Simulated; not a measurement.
# Phonon sideband, S = 37.6

A model of a colour centre with displaced harmonic modes; the modes are chosen for illustration and stand for no material. The left panel shows three vibrations and how strongly an electronic transition excites each, the right one the spectrum that follows, at 4 K and 600 K. The transition without any vibration lies at 5.667 eV (dashed).

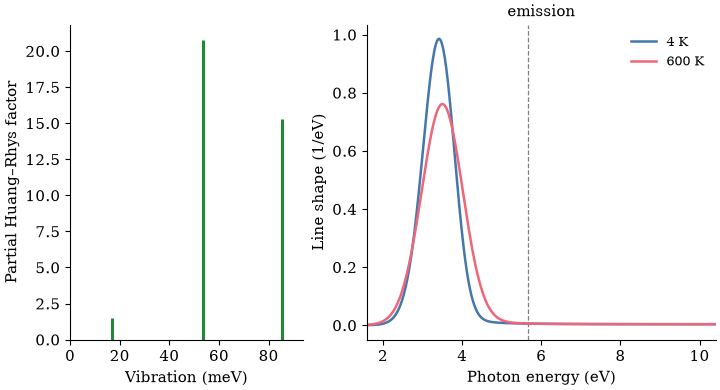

The Huang–Rhys factors add up to 37.62, the mean number of quanta that the transition leaves behind at low temperature. The mode at 85.2 meV carries the largest part of the relaxation energy, which is 2.44 eV in all. At absolute zero the zero-phonon line has a share exp(−37.62) = 4.6 × 10⁻¹⁷ of the line shape, before the factor of the photon energy that emission and absorption add, so the spectrum is all sideband. From 4 K to 600 K the emission's width at half height goes from 931 to 1197 meV.

Values given without a source come from calculations.

The run (sum-sidebands (post-processing)) took 3.5 s on 1 thread of Arm Neoverse N1, shared host.
